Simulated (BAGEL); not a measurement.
# C5H8 (1,4-pentadiene): levels of theory compared

We compute a comparison of 3 runs (B3LYP/6-31G*, PBE0/6-31G*, RI-MP2/6-31G*) of C5H8 (1,4-pentadiene). 

The calculation is run with BAGEL 1.2.2.

2 further runs of the same task are left out: 2 set aside as unsound or not needed.

### 1 The molecule

C5H8: 13 atoms, total charge 0, spin state singlet. As SMILES, `C=CCC=C`. The coordinates come from a PBE0-D4/def2-TZVP relaxation. This is one conformer, not always the lowest.

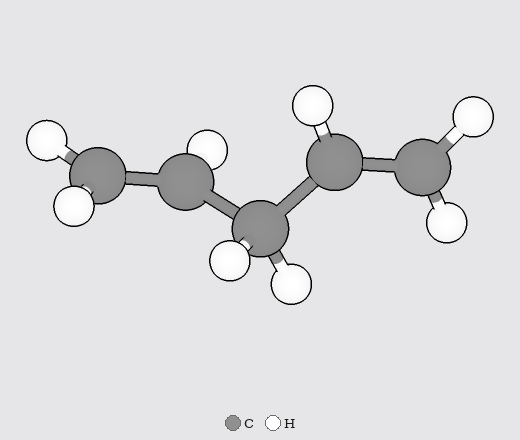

The structure, seen from a chosen angle (carbon grey, hydrogen white).

### 2 The energy at B3LYP/6-31G(d) (density fitting with cc-pvqz-jkfit, spherical functions) (run 1)

job.json reads:

```json
{ "bagel": [

{
  "title": "molecule",
  "basis": "6-31gs.json",
  "df_basis": "cc-pvqz-jkfit",
  "angstrom": "true",
  "geometry": [
    { "atom": "C", "xyz": [   -0.915460,    1.603210,   -1.477320 ] },
    { "atom": "C", "xyz": [    0.029350,    0.880420,   -0.893480 ] },
    { "atom": "C", "xyz": [   -0.156070,   -0.510820,   -0.370950 ] },
    { "atom": "C", "xyz": [    0.061710,   -0.583130,    1.109020 ] },
    { "atom": "C", "xyz": [    1.009800,   -1.294020,    1.702060 ] },
    { "atom": "H", "xyz": [   -1.916380,    1.209870,   -1.628060 ] },
    { "atom": "H", "xyz": [   -0.724340,    2.610440,   -1.828840 ] },
    { "atom": "H", "xyz": [    1.019910,    1.308400,   -0.752450 ] },
    { "atom": "H", "xyz": [   -1.168910,   -0.850990,   -0.614460 ] },
    { "atom": "H", "xyz": [    0.544880,   -1.190850,   -0.868020 ] },
    { "atom": "H", "xyz": [   -0.614050,    0.017810,    1.714420 ] },
    { "atom": "H", "xyz": [    1.705180,   -1.899450,    1.128320 ] },
    { "atom": "H", "xyz": [    1.124390,   -1.300900,    2.779760 ] }
  ]
},
{ "title": "ks", "xc_func": "b3lyp" },
{ "title": "print", "file": "orbitals.molden", "orbitals": "true" }

]}
```

The basis set 6-31G* is read from a file made from the Basis Set Exchange's data (not shown).

Run with:

```
BAGEL_NUM_THREADS=1 BAGEL job.json > job.out
```

What it wrote:

```text
* using 1 threads per process

  ===============================================================
  ===============================================================

  *** Geometry ***

  { "atom" : "C", "xyz" : [     -1.729969,      3.029628,     -2.791730 ] },
  { "atom" : "C", "xyz" : [      0.055463,      1.663753,     -1.688432 ] },
  { "atom" : "C", "xyz" : [     -0.294930,     -0.965310,     -0.700994 ] },
  { "atom" : "C", "xyz" : [      0.116615,     -1.101956,      2.095744 ] },
  { "atom" : "C", "xyz" : [      1.908245,     -2.445343,      3.216427 ] },
  { "atom" : "H", "xyz" : [     -3.621433,      2.286323,     -3.076588 ] },
[... 5 lines of this table left out ...]
  { "atom" : "H", "xyz" : [      3.222323,     -3.589440,      2.132216 ] },
  { "atom" : "H", "xyz" : [      2.124789,     -2.458345,      5.252985 ] },

  Number of auxiliary basis functions:      938

  Since a DF basis is specified, we compute 2- and 3-index integrals:
    o Being stored without compression. Storage requirement is 0.055 GB

  Number of basis functions:       86
  Number of electrons      :       38

    * METHOD: MOLECULE                             2.57

  *** Kohn-Sham DFT ***

    * Removing 25503 points whose weight is below 1.00e-10
    * Grid points: 168275

  === Nuclear Repulsion ===
   155.9816366293

       - DIIS with orbital gradients will be used.

  === KS iteration (b3lyp / 6-31gs.json) ===
      0       -153.54626819          0.14397068           0.86
      1       -148.95172462          0.16407252           0.81
      2       -146.82188500          0.20071109           0.81
      3       -185.49381329          0.10243668           0.82
      4       -193.85705972          0.05157440           0.83
      5       -195.05413308          0.02059385           0.85
[... 10 lines of this table left out ...]
     16       -195.29339381          0.00000005           0.80
     17       -195.29339381          0.00000001           0.80
    * SCF iteration converged.

    * Permanent dipole moment:
           (    0.006173,     0.020232,     0.014769) a.u.

    * METHOD: KS                                  16.54

    * METHOD: PRINT                                0.01

  ===============================================================
```

Run time: 20 s. Hardware: 1 thread of Intel Xeon Platinum 8259CL at 2.50GHz (Skylake/Cascade Lake), shared host; peak memory 0.66 GiB.

### 3 A single-point energy at PBE0/6-31G(d) (density fitting with cc-pvqz-jkfit, spherical functions) (run 2)

dft.json reads:

```json
{ "bagel" : [

{
  "title" : "molecule",
  "basis" : "6-31gs.json",
  "df_basis" : "cc-pvqz-jkfit",
  "angstrom" : "true",
  "geometry" : [
    { "atom" : "C", "xyz" : [      -0.915460,       1.603210,      -1.477320 ] },
    { "atom" : "C", "xyz" : [       0.029350,       0.880420,      -0.893480 ] },
    { "atom" : "C", "xyz" : [      -0.156070,      -0.510820,      -0.370950 ] },
    { "atom" : "C", "xyz" : [       0.061710,      -0.583130,       1.109020 ] },
    { "atom" : "C", "xyz" : [       1.009800,      -1.294020,       1.702060 ] },
    { "atom" : "H", "xyz" : [      -1.916380,       1.209870,      -1.628060 ] },
    { "atom" : "H", "xyz" : [      -0.724340,       2.610440,      -1.828840 ] },
    { "atom" : "H", "xyz" : [       1.019910,       1.308400,      -0.752450 ] },
    { "atom" : "H", "xyz" : [      -1.168910,      -0.850990,      -0.614460 ] },
    { "atom" : "H", "xyz" : [       0.544880,      -1.190850,      -0.868020 ] },
    { "atom" : "H", "xyz" : [      -0.614050,       0.017810,       1.714420 ] },
    { "atom" : "H", "xyz" : [       1.705180,      -1.899450,       1.128320 ] },
    { "atom" : "H", "xyz" : [       1.124390,      -1.300900,       2.779760 ] }
  ]
},

{ "title" : "ks", "xc_func" : "pbe0" },

{ "title" : "print", "file" : "orbitals.molden", "orbitals" : "true" }

]}
```

The basis set 6-31G* is read from a file made from the Basis Set Exchange's data (not shown).

Run with:

```
BAGEL_NUM_THREADS=1 BAGEL dft.json > dft.out
```

What it wrote:

```text
* using 1 threads per process

  ===============================================================
  ===============================================================

  *** Geometry ***

  { "atom" : "C", "xyz" : [     -1.729969,      3.029628,     -2.791730 ] },
  { "atom" : "C", "xyz" : [      0.055463,      1.663753,     -1.688432 ] },
  { "atom" : "C", "xyz" : [     -0.294930,     -0.965310,     -0.700994 ] },
  { "atom" : "C", "xyz" : [      0.116615,     -1.101956,      2.095744 ] },
  { "atom" : "C", "xyz" : [      1.908245,     -2.445343,      3.216427 ] },
  { "atom" : "H", "xyz" : [     -3.621433,      2.286323,     -3.076588 ] },
[... 5 lines of this table left out ...]
  { "atom" : "H", "xyz" : [      3.222323,     -3.589440,      2.132216 ] },
  { "atom" : "H", "xyz" : [      2.124789,     -2.458345,      5.252985 ] },

  Number of auxiliary basis functions:      938

  Since a DF basis is specified, we compute 2- and 3-index integrals:
    o Being stored without compression. Storage requirement is 0.055 GB

  Number of basis functions:       86
  Number of electrons      :       38

    * METHOD: MOLECULE                             1.73

  *** Kohn-Sham DFT ***

    * Removing 25503 points whose weight is below 1.00e-10
    * Grid points: 168275

  === Nuclear Repulsion ===
   155.9816366293

       - DIIS with orbital gradients will be used.

  === KS iteration (pbe0 / 6-31gs.json) ===
      0       -153.30446087          0.14347893           0.85
      1       -149.83925788          0.16107005           0.83
      2       -147.80883431          0.19747087           0.79
      3       -186.02330372          0.09900258           0.83
      4       -193.81353760          0.04747933           0.80
      5       -194.86446844          0.01769314           0.78
[... 10 lines of this table left out ...]
     16       -195.04318830          0.00000003           0.83
     17       -195.04318830          0.00000001           0.83
    * SCF iteration converged.

    * Permanent dipole moment:
           (    0.006051,     0.019860,     0.014476) a.u.

    * METHOD: KS                                  16.31

    * METHOD: PRINT                                0.03

  ===============================================================
```

It took 19 s on 1 thread of Intel Xeon Platinum 8259CL at 2.50GHz (Skylake/Cascade Lake), shared host; peak memory 0.66 GiB.

### 4 A single-point energy at RI-MP2/6-31G(d) (density fitting with cc-pvqz-jkfit, spherical functions) (run 3)

job.json reads:

```json
{ "bagel" : [

{
  "title" : "molecule",
  "basis" : "6-31gs.json",
  "df_basis" : "cc-pvqz-jkfit",
  "angstrom" : "true",
  "geometry" : [
    { "atom" : "C", "xyz" : [   -0.915460,    1.603210,   -1.477320 ] },
    { "atom" : "C", "xyz" : [    0.029350,    0.880420,   -0.893480 ] },
    { "atom" : "C", "xyz" : [   -0.156070,   -0.510820,   -0.370950 ] },
    { "atom" : "C", "xyz" : [    0.061710,   -0.583130,    1.109020 ] },
    { "atom" : "C", "xyz" : [    1.009800,   -1.294020,    1.702060 ] },
    { "atom" : "H", "xyz" : [   -1.916380,    1.209870,   -1.628060 ] },
    { "atom" : "H", "xyz" : [   -0.724340,    2.610440,   -1.828840 ] },
    { "atom" : "H", "xyz" : [    1.019910,    1.308400,   -0.752450 ] },
    { "atom" : "H", "xyz" : [   -1.168910,   -0.850990,   -0.614460 ] },
    { "atom" : "H", "xyz" : [    0.544880,   -1.190850,   -0.868020 ] },
    { "atom" : "H", "xyz" : [   -0.614050,    0.017810,    1.714420 ] },
    { "atom" : "H", "xyz" : [    1.705180,   -1.899450,    1.128320 ] },
    { "atom" : "H", "xyz" : [    1.124390,   -1.300900,    2.779760 ] }
  ]
},
{
  "title" : "hf"
},
{
  "title" : "mp2",
  "ncore" : 5
}

]}
```

The basis set 6-31G* is read from a file made from the Basis Set Exchange's data (not shown).

Run with:

```
BAGEL_NUM_THREADS=1 BAGEL job.json > job.out
```

What it wrote:

```text
* using 1 threads per process

  ===============================================================
  ===============================================================

  *** Geometry ***

  { "atom" : "C", "xyz" : [     -1.729969,      3.029628,     -2.791730 ] },
  { "atom" : "C", "xyz" : [      0.055463,      1.663753,     -1.688432 ] },
  { "atom" : "C", "xyz" : [     -0.294930,     -0.965310,     -0.700994 ] },
[... 9 lines of this table left out ...]
  { "atom" : "H", "xyz" : [      2.124789,     -2.458345,      5.252985 ] },

  Number of auxiliary basis functions:      938

  Since a DF basis is specified, we compute 2- and 3-index integrals:
    o Being stored without compression. Storage requirement is 0.055 GB

  Number of basis functions:       86
  Number of electrons      :       38

    * METHOD: MOLECULE                             1.80

  *** RHF ***

  === Nuclear Repulsion ===
   155.9816366293

      * DIIS with orbital gradients will be used.

  === RHF iteration (6-31gs.json) ===
      0       -193.81856046          0.01459808           0.19
      1       -193.93502915          0.00429422           0.19
      2       -193.94578909          0.00136037           0.18
[... 9 lines of this table left out ...]
     12       -193.94692563          0.00000000           0.18
    * SCF iteration converged.

    * Permanent dipole moment:
           (    0.004589,     0.015047,     0.010959) a.u.

    * METHOD: HF                                   2.71

  *** RHF ***

  === Nuclear Repulsion ===
   155.9816366293

      * DIIS with orbital gradients will be used.

  === RHF iteration (6-31gs.json) ===
      0       -193.94692563          0.00000000           0.17
    * SCF iteration converged.

    * Permanent dipole moment:
           (    0.004589,     0.015047,     0.010959) a.u.

  === DF-MP2 calculation ===

    * freezing 5 orbitals
    * 3-index integral transformation done
    * assembly done

      MP2 correlation energy:   -0.6276480527      0.17

      MP2 total energy:       -194.5745736865

    * METHOD: MP2                                  0.57

  ===============================================================
```

Run time: 5.7 s. Hardware: 1 thread of Intel Xeon Platinum 8259CL at 2.50GHz (Skylake/Cascade Lake), shared host; peak memory 0.2 GiB.

### 5 Overview of the runs

| run | level | frozen core orbitals | energy (Eh) | dipole moment (D) | HOMO energy (eV) | LUMO energy (eV) | wall time |
| --- | --- | --- | --- | --- | --- | --- | --- |
| 1 | B3LYP/6-31G* (density fitting with cc-pvqz-jkfit, spherical functions) | – | -195.293394 | 0.07 | -6.80 | 0.22 | 20 s |
| 2 | PBE0/6-31G* (density fitting with cc-pvqz-jkfit, spherical functions) | – | -195.043188 | 0.06 | -7.09 | 0.38 | 19 s |
| 3 | RI-MP2/6-31G* (density fitting with cc-pvqz-jkfit, spherical functions) | 5 | -194.574574 | – | – | – | 5.7 s |

### 6 Summary of results

| quantity | value |
| --- | --- |
| run 3: total energy | -194.57457 Eh |
| run 3: correlation energy (5 core orbitals frozen) | -627.6 mEh |

What this shows: Totals of different functionals can't be ranked against each other. All runs together took 44 s, the longest 20 s.
